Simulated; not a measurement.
# Run report: SnPbO2, geometry relaxation (part 1 of 2)

The run: geometry relaxation of SnPbO2 (R3m, 4 atoms in the cell). Method and program: DFT, r2SCAN+rVV10, plane waves, PAW, no spin polarisation.

The structure was built on a prototype by a generator; it need not be a known phase. The geometry comes from this level: PBEsol. Figures and captions count atoms from 1; the log counts them from 0 in places.

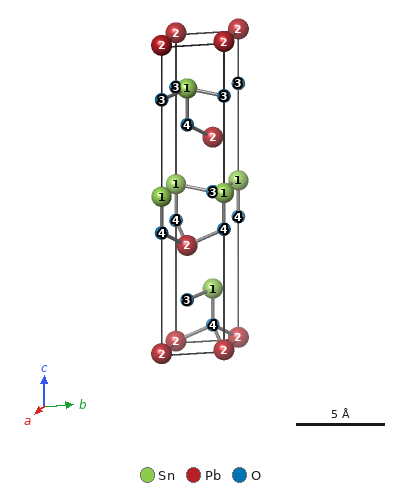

Fig. 1: The structure as given in the input (ball-and-stick view of the cell 3 times as large as that of the calculation, set on its symmetry axes, seen slightly off an axis; atoms are numbered from 1 in the order of the input). An atom can appear more than once, as a periodic image.

## Summary

```tsv
quantity	value
outcome	converged
space group (tolerance 0.01 Å)	R3m (160)
electrons treated	40
free energy	−19090.0812 eV
Fermi energy	10.155 eV
gap on the k-point mesh	1.58 eV
pressure	−0.02 GPa
final volume	72.28 Å³
largest force (length of the vector) at the end	0.001 eV/Å
final cell	a = 6.408 Å, b = 6.408 Å, c = 6.408 Å, α = 33.73°, β = 33.73°, γ = 33.73°
hardware	2 threads of Arm Neoverse V2, 24 GiB of memory available, shared host
wall time	2 min (CPU time 3.9 min)
peak memory	0.66 GiB
```

Spin–orbit coupling is left out, which matters for Pb.

## Input file
```yaml
crystal:
  lattice:
    - [1.8690126207, 1.0790749381, 5.9969548605]
    - [-1.8690126207, 1.0790749381, 5.9969548605]
    - [0.0, -2.158149881, 5.9969548596]
  atoms:
    - { symbol: Sn, position: [0.4844505202, 0.4844505202, 0.4844505202] }
    - { symbol: Pb, position: [0.9935115005, 0.9935115005, 0.9935115005] }
    - { symbol: O, position: [0.1700097754, 0.1700097754, 0.1700097754] }
    - { symbol: O, position: [0.6020272039, 0.6020272039, 0.6020272039] }
kpoints:
  mp_grid: { grid: [8, 8, 8] }
hamiltonian:
  xc: r2scan
  dispersion: rvv10
scf:
  occupations: { method: fermi_dirac, width: 0.03 }
relax:
  f_tol: 0.01
  cell: {}
  max_steps: 120
output:
  write_density: true
  write_potential: true
  elf: true
  volumetric_format: npy
```

Command:
```bash
dft run input.yaml --threads 2 --pin off --max-ram 2211MiB --backend cpu --events-out ev --progress --plain --runs-dir out
```

## The program's output
```
basis.fft_grid_basis auto: the FFT boxes are laid along the combinations [[1, -1, 0], [0, 1, 0], [0, -1, 1]] of the cell's own vectors, 3.738, 6.373 and 3.738 Å long. The dense box has 32×54×32 points. Along the cell's own vectors, as sized, it would have 54×54×54, 2.85 times as many. Of the 6 symmetry operations that the crystal satisfies within crystal.symmetry.tolerance (time reversal apart; of a slab, those that keep its plane) the dense box along the cell's own vectors carries 6, and the one as laid loses 4 of those. basis.fft_grid_basis: typed keeps the cell's own vectors: state it where this run's energies or levels are differenced outside the engine with another run's, or held beside a run that keeps those vectors. Those combinations have planes normal to reciprocal vector 3, as the cell's own vectors have. Each planar average written beside output.write_density, output.write_potential has a row for each plane of the box: 32. The volumetric files lie along those combinations, not along the cell's own vectors: a cube or XSF file states them, and fields.json those of NumPy files.
Engine: dft, aarch64-unknown-linux-gnu
Pseudopotentials: kind: paw
Pseudopotential: Sn, paw, valence charge 14, recommended cutoff 500 eV (meta_gga), Sn.paw
Pseudopotential: Pb, paw, valence charge 14, recommended cutoff 500 eV (meta_gga), Pb.paw
Pseudopotential: O, paw, valence charge 6, recommended cutoff 500 eV (meta_gga), O.paw
Functional definition: r2SCAN+rVV10
  parameter k0 = 0.174
  parameter k1 = 0.065
  parameter a1 = 4.9479
  exchange = r2scan_x(k0 = k0, k1 = k1, a1 = a1)
  correlation = r2scan_c + rvv10(11.95, 0.0093)
Crystal: 4 atoms, lattice volume = 72.568 Å³
Basis set: ecut = 500 eV, 1833 PW (Γ), FFT grids on a1−a2, a2, −a2+a3, exchange–correlation on 128×216×128 points (64 copies of the dense FFT grid, shifted against one another)
Bands: 24, of which v1, the nominal top of the filled ones, is band 20 counted from 1 (19 counted from 0)
Symmetry: 6 space group operations
Space group: R3m (ITA 160), of the structure as read, at distance tolerance 4.2e-5 Å
k-points: 65 of 512 (time reversal used)
Non-local potential: Sn, projectors of the file, l = 0: 2, l = 1: 2, l = 2: 2, l = 3: 2
Non-local potential: Pb, projectors of the file, l = 0: 2, l = 1: 2, l = 2: 2, l = 3: 2
Non-local potential: O, projectors of the file, l = 0: 2, l = 1: 2, l = 2: 1
PAW form: soft (Blöchl's): semilocal exchange-correlation on the pseudo side does not see the compensation charge
rVV10 density: all electrons in the spheres
PAW frozen core: Sn, regenerated for the run's functional (the file was generated under x = pbe(κ = 0.804, μ = 0.2195149727645171), c = pbe(β = 0.06672455060314922))
PAW frozen core: Pb, regenerated for the run's functional (the file was generated under x = pbe(κ = 0.804, μ = 0.2195149727645171), c = pbe(β = 0.06672455060314922))
PAW frozen core: O, regenerated for the run's functional (the file was generated under x = pbe(κ = 0.804, μ = 0.2195149727645171), c = pbe(β = 0.06672455060314922))
PAW one-centre angular grid: Sn, 590 points (default); XC on 249 of its mesh's 2787 points in the sphere
PAW one-centre angular grid: Pb, 590 points (default); XC on 160 Gauss nodes
PAW one-centre angular grid: O, 302 points (default); XC on 160 Gauss nodes
Initial density: superposition of atomic densities (neutral atoms: chi_scale 0, normalization atom), corrected by the library's trained network
Initial wavefunctions: pseudopotential atomic-orbital guess
Functional: x = r2scan, c = r2scan + rvv10(b = 11.95, C = 0.0093); τ floored in thin density (d = 2e-4 eV/Å³)
SCF iter   1: F=—  HF=-19090.025169 eV  |F-HF|=—  |Δ(HF+E_count)|=         —  Δρ=8.27e-3  dr2=5.19e-2  dr2_τ=8.46e-2  ethr=1.77e-3  ⟨swp⟩=6.6  Hψ=7543  notcnv=0
preconditioner: auto → Resta (q_TF=auto, 2.470 Å⁻¹)  ε∞=3.6  [insulator: Δε(μ)=1.558 eV  Ē_g=17.205 eV  σ=0.030 eV  W_gap=1.00  n_scr=22 (ndim 8)  ℏωp=27.6 eV  f_vac=0.004  D(μ)=0.00/eV (n_scr^D=0)  ε∞_Penn≈3.6]
SCF iter   2: F=—  HF=-19090.077837 eV  |F-HF|=—  |Δ(HF+E_count)|=   5.27e-2  Δρ=4.61e-3  dr2=1.47e-2  dr2_τ=3.77e-4  ethr=1.30e-4  ⟨swp⟩=2.8  Hψ=3288  notcnv=0
SCF iter   3: F=—  HF=-19090.077149 eV  |F-HF|=—  |Δ(HF+E_count)|=   6.88e-4  Δρ=2.40e-3  dr2=3.67e-3  dr2_τ=4.12e-4  ethr=3.67e-5  ⟨swp⟩=2.3  Hψ=2754  notcnv=0
SCF iter   4: F=—  HF=-19090.076612 eV  |F-HF|=—  |Δ(HF+E_count)|=   5.38e-4  Δρ=7.25e-4  dr2=4.53e-4  dr2_τ=6.52e-5  ethr=9.18e-6  ⟨swp⟩=2.0  Hψ=2703  notcnv=0
SCF iter   5: F=—  HF=-19090.076582 eV  |F-HF|=—  |Δ(HF+E_count)|=   2.98e-5  Δρ=2.63e-4  dr2=6.91e-5  dr2_τ=2.22e-6  ethr=1.13e-6  ⟨swp⟩=2.0  Hψ=2139  notcnv=0
SCF iter   6: F=—  HF=-19090.076592 eV  |F-HF|=—  |Δ(HF+E_count)|=   1.03e-5  Δρ=2.77e-4  dr2=5.44e-5  dr2_τ=5.95e-6  ethr=1.73e-7  ⟨swp⟩=2.0  Hψ=2535  notcnv=0
SCF iter   7: F=—  HF=-19090.076583 eV  |F-HF|=—  |Δ(HF+E_count)|=   9.32e-6  Δρ=2.77e-5  dr2=5.22e-7  dr2_τ=1.39e-8  ethr=1.36e-7  ⟨swp⟩=2.0  Hψ=1874  notcnv=0
SCF iter   8: F=-19090.076583 eV  HF=-19090.076583 eV  |F-HF|=1.94e-8  |Δ(HF+E_count)|=   1.50e-7  Δρ=8.56e-6  dr2=4.40e-8  dr2_τ=3.16e-9  ethr=2.50e-10  ⟨swp⟩=10.4  Hψ=11474  notcnv=0
SCF 1 converged in 8 iterations: F = -19090.076583 eV  dr2 = 4.40e-8
  greatest PAW one-centre occupation: 0.993 electrons in one spin orbital (limit 2), on the Sn atom at site 0 (counted from 0), in its partial waves of l = 2
relax step   1: F+E_penalty+E_count = -19090.07658302 eV  Δ(F+E_penalty+E_count) = +0.000e0 eV  max|allowed force component| = 1.703e-1 eV/Å  Δτ_max = 0.0000 Å  P = -0.598 GPa  Ω = 72.568 Å³  (8 SCF iters, dr2 threshold 1.00e-7 eV, accepted)
Crystal: 4 atoms, lattice volume = 73.210 Å³
Basis set: ecut = 500 eV, 1853 PW (Γ), FFT grids on a1−a2, a2, −a2+a3, exchange–correlation on 128×216×128 points (64 copies of the dense FFT grid, shifted against one another)
rVV10 density: all electrons in the spheres
Initial density: handed on by an earlier stage of this run
Initial wavefunctions: those handed on with the density
iter 1 solved again at ethr=4.20e-5 eV; its pass at ethr=3.10e-3 eV (dr2=1.68e-2 eV) is discarded
SCF iter   1: F=—  HF=-19089.954814 eV  |F-HF|=—  |Δ(HF+E_count)|=         —  Δρ=6.02e-3  dr2=1.70e-2  dr2_τ=1.94e-1  ethr=4.20e-5  ⟨swp⟩=1.9  Hψ=9617  notcnv=0
preconditioner: auto → Resta (q_TF=auto, 2.467 Å⁻¹)  ε∞=3.6  [insulator: Δε(μ)=1.558 eV  Ē_g=17.174 eV  σ=0.030 eV  W_gap=1.00  n_scr=22 (ndim 8)  ℏωp=27.4 eV  f_vac=0.011  D(μ)=0.00/eV (n_scr^D=0)  ε∞_Penn≈3.6]
SCF iter   2: F=—  HF=-19090.074644 eV  |F-HF|=—  |Δ(HF+E_count)|=   1.20e-1  Δρ=2.79e-3  dr2=5.79e-3  dr2_τ=3.88e-4  ethr=4.20e-5  ⟨swp⟩=3.0  Hψ=3392  notcnv=0
SCF iter   3: F=—  HF=-19090.074095 eV  |F-HF|=—  |Δ(HF+E_count)|=   5.48e-4  Δρ=1.64e-3  dr2=1.42e-3  dr2_τ=8.10e-5  ethr=1.45e-5  ⟨swp⟩=2.7  Hψ=2326  notcnv=0
SCF iter   4: F=—  HF=-19090.074308 eV  |F-HF|=—  |Δ(HF+E_count)|=   2.13e-4  Δρ=7.93e-4  dr2=3.64e-4  dr2_τ=6.88e-5  ethr=3.56e-6  ⟨swp⟩=2.0  Hψ=2597  notcnv=0
SCF iter   5: F=—  HF=-19090.074254 eV  |F-HF|=—  |Δ(HF+E_count)|=   5.39e-5  Δρ=2.17e-4  dr2=4.91e-5  dr2_τ=1.63e-6  ethr=9.10e-7  ⟨swp⟩=2.0  Hψ=2452  notcnv=0
SCF iter   6: F=—  HF=-19090.074258 eV  |F-HF|=—  |Δ(HF+E_count)|=   3.56e-6  Δρ=1.75e-4  dr2=2.03e-5  dr2_τ=2.43e-6  ethr=1.23e-7  ⟨swp⟩=2.0  Hψ=2395  notcnv=0
SCF iter   7: F=—  HF=-19090.074254 eV  |F-HF|=—  |Δ(HF+E_count)|=   3.33e-6  Δρ=3.48e-5  dr2=8.73e-7  dr2_τ=6.48e-8  ethr=5.07e-8  ⟨swp⟩=2.0  Hψ=1993  notcnv=0
SCF iter   8: F=-19090.074255 eV  HF=-19090.074255 eV  |F-HF|=1.17e-8  |Δ(HF+E_count)|=   2.75e-7  Δρ=8.48e-6  dr2=7.48e-8  dr2_τ=1.66e-9  ethr=1.00e-9  ⟨swp⟩=9.8  Hψ=10712  notcnv=0
SCF 2 converged in 8 iterations: F = -19090.074255 eV  dr2 = 7.48e-8
relax step   2: F+E_penalty+E_count = -19090.07425468 eV  Δ(F+E_penalty+E_count) = +2.328e-3 eV  max|allowed force component| = 2.842e-1 eV/Å  Δτ_max = 0.0526 Å  P = -0.245 GPa  Ω = 73.210 Å³  energy of the carried Pulay correction = -1.608e-4 eV  (8 SCF iters, dr2 threshold 4.00e-7 eV, rejected (line search))
Crystal: 4 atoms, lattice volume = 72.362 Å³
rVV10 density: all electrons in the spheres
iter 1 solved again at ethr=2.19e-5 eV; its pass at ethr=3.10e-3 eV (dr2=8.76e-3 eV) is discarded
SCF iter   1: F=—  HF=-19090.036187 eV  |F-HF|=—  |Δ(HF+E_count)|=         —  Δρ=3.64e-3  dr2=8.60e-3  dr2_τ=6.38e-2  ethr=2.19e-5  ⟨swp⟩=1.9  Hψ=9663  notcnv=0
preconditioner: auto → Resta (q_TF=auto, 2.472 Å⁻¹)  ε∞=3.6  [insulator: Δε(μ)=1.578 eV  Ē_g=17.158 eV  σ=0.030 eV  W_gap=1.00  n_scr=22 (ndim 8)  ℏωp=27.6 eV  f_vac=0.007  D(μ)=0.00/eV (n_scr^D=0)  ε∞_Penn≈3.6]
SCF iter   2: F=—  HF=-19090.080614 eV  |F-HF|=—  |Δ(HF+E_count)|=   4.44e-2  Δρ=1.60e-3  dr2=1.45e-3  dr2_τ=1.25e-4  ethr=2.15e-5  ⟨swp⟩=2.2  Hψ=3132  notcnv=0
SCF iter   3: F=—  HF=-19090.080531 eV  |F-HF|=—  |Δ(HF+E_count)|=   8.28e-5  Δρ=8.61e-4  dr2=3.98e-4  dr2_τ=2.55e-5  ethr=3.63e-6  ⟨swp⟩=2.0  Hψ=2016  notcnv=0
SCF iter   4: F=—  HF=-19090.080599 eV  |F-HF|=—  |Δ(HF+E_count)|=   6.76e-5  Δρ=5.11e-4  dr2=1.49e-4  dr2_τ=1.85e-5  ethr=9.96e-7  ⟨swp⟩=2.5  Hψ=2384  notcnv=0
SCF iter   5: F=—  HF=-19090.080584 eV  |F-HF|=—  |Δ(HF+E_count)|=   1.50e-5  Δρ=1.00e-4  dr2=6.75e-6  dr2_τ=3.58e-7  ethr=3.72e-7  ⟨swp⟩=2.0  Hψ=2284  notcnv=0
SCF iter   6: F=—  HF=-19090.080584 eV  |F-HF|=—  |Δ(HF+E_count)|=   1.82e-7  Δρ=3.10e-5  dr2=8.92e-7  dr2_τ=5.13e-8  ethr=1.69e-8  ⟨swp⟩=2.3  Hψ=2336  notcnv=0
SCF iter   7: F=—  HF=-19090.080587 eV  |F-HF|=—  |Δ(HF+E_count)|=   3.02e-6  Δρ=3.02e-5  dr2=6.26e-7  dr2_τ=7.20e-8  ethr=2.23e-9  ⟨swp⟩=2.0  Hψ=2535  notcnv=0
SCF iter   8: F=—  HF=-19090.080587 eV  |F-HF|=—  |Δ(HF+E_count)|=   1.01e-7  Δρ=4.35e-6  dr2=1.57e-8  dr2_τ=8.73e-10  ethr=1.56e-9  ⟨swp⟩=2.0  Hψ=1872  notcnv=0
SCF iter   9: F=—  HF=-19090.080587 eV  |F-HF|=—  |Δ(HF+E_count)|=   4.32e-9  Δρ=1.37e-6  dr2=1.43e-9  dr2_τ=4.70e-11  ethr=3.93e-11  ⟨swp⟩=2.0  Hψ=2080  notcnv=0
SCF iter  10: F=—  HF=-19090.080587 eV  |F-HF|=—  |Δ(HF+E_count)|=  6.18e-10  Δρ=2.53e-7  dr2=5.05e-11  dr2_τ=2.06e-12  ethr=3.58e-12  ⟨swp⟩=2.0  Hψ=2758  notcnv=0
SCF iter  11: F=-19090.080587 eV  HF=-19090.080587 eV  |F-HF|=1.09e-11  |Δ(HF+E_count)|=  5.46e-11  Δρ=6.56e-8  dr2=3.10e-12  dr2_τ=1.79e-13  ethr=1.00e-12  ⟨swp⟩=7.0  Hψ=7795  notcnv=0
SCF 3 converged in 11 iterations: F = -19090.080587 eV  dr2 = 3.10e-12
relax step   3: F+E_penalty+E_count = -19090.08058662 eV  Δ(F+E_penalty+E_count) = -4.004e-3 eV  max|allowed force component| = 8.393e-2 eV/Å  Δτ_max = 0.0289 Å  P = -0.308 GPa  Ω = 72.362 Å³  energy of the carried Pulay correction = +5.210e-5 eV  (11 SCF iters, accepted)
Crystal: 4 atoms, lattice volume = 72.370 Å³
Basis set: ecut = 500 eV, 1851 PW (Γ), FFT grids on a1−a2, a2, −a2+a3, exchange–correlation on 128×216×128 points (64 copies of the dense FFT grid, shifted against one another)
rVV10 density: all electrons in the spheres
iter 1 solved again at ethr=7.69e-7 eV; its pass at ethr=3.10e-3 eV (dr2=3.08e-4 eV) is discarded
SCF iter   1: F=—  HF=-19090.078475 eV  |F-HF|=—  |Δ(HF+E_count)|=         —  Δρ=8.91e-4  dr2=2.84e-4  dr2_τ=4.62e-3  ethr=7.69e-7  ⟨swp⟩=2.0  Hψ=9154  notcnv=0
preconditioner: auto → Resta (q_TF=auto, 2.472 Å⁻¹)  ε∞=3.6  [insulator: Δε(μ)=1.587 eV  Ē_g=17.176 eV  σ=0.030 eV  W_gap=1.00  n_scr=22 (ndim 8)  ℏωp=27.6 eV  f_vac=0.008  D(μ)=0.00/eV (n_scr^D=0)  ε∞_Penn≈3.6]
SCF iter   2: F=—  HF=-19090.081137 eV  |F-HF|=—  |Δ(HF+E_count)|=   2.66e-3  Δρ=4.16e-4  dr2=1.11e-4  dr2_τ=5.74e-6  ethr=7.10e-7  ⟨swp⟩=2.1  Hψ=3065  notcnv=0
SCF iter   3: F=—  HF=-19090.081130 eV  |F-HF|=—  |Δ(HF+E_count)|=   6.63e-6  Δρ=2.23e-4  dr2=2.58e-5  dr2_τ=1.55e-6  ethr=2.77e-7  ⟨swp⟩=2.7  Hψ=2386  notcnv=0
SCF iter   4: F=—  HF=-19090.081135 eV  |F-HF|=—  |Δ(HF+E_count)|=   5.25e-6  Δρ=1.02e-4  dr2=6.23e-6  dr2_τ=9.20e-7  ethr=6.46e-8  ⟨swp⟩=2.0  Hψ=2535  notcnv=0
SCF iter   5: F=—  HF=-19090.081134 eV  |F-HF|=—  |Δ(HF+E_count)|=   1.11e-6  Δρ=2.82e-5  dr2=6.00e-7  dr2_τ=4.01e-8  ethr=1.56e-8  ⟨swp⟩=2.0  Hψ=2470  notcnv=0
SCF iter   6: F=-19090.081134 eV  HF=-19090.081135 eV  |F-HF|=2.78e-8  |Δ(HF+E_count)|=   1.21e-7  Δρ=1.07e-5  dr2=6.99e-8  dr2_τ=6.52e-9  ethr=1.00e-9  ⟨swp⟩=9.7  Hψ=10430  notcnv=0
SCF 4 converged in 6 iterations: F = -19090.081134 eV  dr2 = 6.99e-8
relax step   4: F+E_penalty+E_count = -19090.08113449 eV  Δ(F+E_penalty+E_count) = -5.479e-4 eV  max|allowed force component| = 1.453e-2 eV/Å  Δτ_max = 0.0079 Å  P = -0.131 GPa  Ω = 72.370 Å³  energy of the carried Pulay correction = +5.007e-5 eV  (6 SCF iters, dr2 threshold 4.00e-7 eV, accepted)
Crystal: 4 atoms, lattice volume = 72.325 Å³
rVV10 density: all electrons in the spheres
iter 1 solved again at ethr=1.15e-7 eV; its pass at ethr=3.10e-3 eV (dr2=4.60e-5 eV) is discarded
SCF iter   1: F=—  HF=-19090.081087 eV  |F-HF|=—  |Δ(HF+E_count)|=         —  Δρ=3.07e-4  dr2=4.36e-5  dr2_τ=4.49e-4  ethr=1.15e-7  ⟨swp⟩=2.0  Hψ=8932  notcnv=0
preconditioner: auto → Resta (q_TF=auto, 2.472 Å⁻¹)  ε∞=3.6  [insulator: Δε(μ)=1.578 eV  Ē_g=17.180 eV  σ=0.030 eV  W_gap=1.00  n_scr=22 (ndim 8)  ℏωp=27.6 eV  f_vac=0.008  D(μ)=0.00/eV (n_scr^D=0)  ε∞_Penn≈3.6]
SCF iter   2: F=—  HF=-19090.081280 eV  |F-HF|=—  |Δ(HF+E_count)|=   1.93e-4  Δρ=1.39e-4  dr2=8.49e-6  dr2_τ=8.69e-7  ethr=1.09e-7  ⟨swp⟩=2.0  Hψ=2528  notcnv=0
SCF iter   3: F=—  HF=-19090.081280 eV  |F-HF|=—  |Δ(HF+E_count)|=   1.33e-7  Δρ=7.32e-5  dr2=2.16e-6  dr2_τ=2.70e-7  ethr=2.12e-8  ⟨swp⟩=2.0  Hψ=1913  notcnv=0
SCF iter   4: F=—  HF=-19090.081280 eV  |F-HF|=—  |Δ(HF+E_count)|=   3.36e-7  Δρ=2.15e-5  dr2=2.79e-7  dr2_τ=4.38e-8  ethr=5.40e-9  ⟨swp⟩=2.0  Hψ=1965  notcnv=0
SCF iter   5: F=-19090.081281 eV  HF=-19090.081281 eV  |F-HF|=6.69e-9  |Δ(HF+E_count)|=   9.53e-8  Δρ=8.04e-6  dr2=4.21e-8  dr2_τ=4.42e-9  ethr=2.90e-10  ⟨swp⟩=10.0  Hψ=10521  notcnv=0
SCF 5 converged in 5 iterations: F = -19090.081281 eV  dr2 = 4.21e-8
relax step   5: F+E_penalty+E_count = -19090.08128057 eV  Δ(F+E_penalty+E_count) = -1.461e-4 eV  max|allowed force component| = 4.360e-3 eV/Å  Δτ_max = 0.0027 Å  P = -0.065 GPa  Ω = 72.325 Å³  energy of the carried Pulay correction = +6.132e-5 eV  (5 SCF iters, dr2 threshold 1.16e-7 eV, accepted)
Crystal: 4 atoms, lattice volume = 72.280 Å³
rVV10 density: all electrons in the spheres
iter 1 solved again at ethr=7.59e-8 eV; its pass at ethr=3.10e-3 eV (dr2=3.03e-5 eV) is discarded
SCF iter   1: F=—  HF=-19090.081283 eV  |F-HF|=—  |Δ(HF+E_count)|=         —  Δρ=1.56e-4  dr2=2.74e-5  dr2_τ=9.54e-5  ethr=7.59e-8  ⟨swp⟩=2.2  Hψ=8948  notcnv=0
preconditioner: auto → Resta (q_TF=auto, 2.472 Å⁻¹)  ε∞=3.6  [insulator: Δε(μ)=1.577 eV  Ē_g=17.183 eV  σ=0.030 eV  W_gap=1.00  n_scr=22 (ndim 8)  ℏωp=27.6 eV  f_vac=0.008  D(μ)=0.00/eV (n_scr^D=0)  ε∞_Penn≈3.6]
SCF iter   2: F=—  HF=-19090.081331 eV  |F-HF|=—  |Δ(HF+E_count)|=   4.79e-5  Δρ=8.04e-5  dr2=3.83e-6  dr2_τ=5.07e-7  ethr=6.84e-8  ⟨swp⟩=2.0  Hψ=2535  notcnv=0
SCF iter   3: F=—  HF=-19090.081328 eV  |F-HF|=—  |Δ(HF+E_count)|=   3.12e-6  Δρ=3.94e-5  dr2=1.14e-6  dr2_τ=1.23e-7  ethr=9.58e-9  ⟨swp⟩=2.0  Hψ=2360  notcnv=0
SCF iter   4: F=—  HF=-19090.081328 eV  |F-HF|=—  |Δ(HF+E_count)|=   1.38e-7  Δρ=1.32e-5  dr2=1.36e-7  dr2_τ=9.63e-9  ethr=2.85e-9  ⟨swp⟩=2.2  Hψ=1999  notcnv=0
SCF iter   5: F=—  HF=-19090.081328 eV  |F-HF|=—  |Δ(HF+E_count)|=   7.19e-8  Δρ=6.68e-6  dr2=3.16e-8  dr2_τ=3.45e-9  ethr=3.39e-10  ⟨swp⟩=2.1  Hψ=2188  notcnv=0
SCF iter   6: F=-19090.081328 eV  HF=-19090.081328 eV  |F-HF|=5.31e-10  |Δ(HF+E_count)|=   1.35e-9  Δρ=2.74e-6  dr2=4.00e-9  dr2_τ=4.90e-10  ethr=5.62e-11  ⟨swp⟩=9.1  Hψ=9600  notcnv=0
SCF 6 converged in 6 iterations: F = -19090.081328 eV  dr2 = 4.00e-9
```
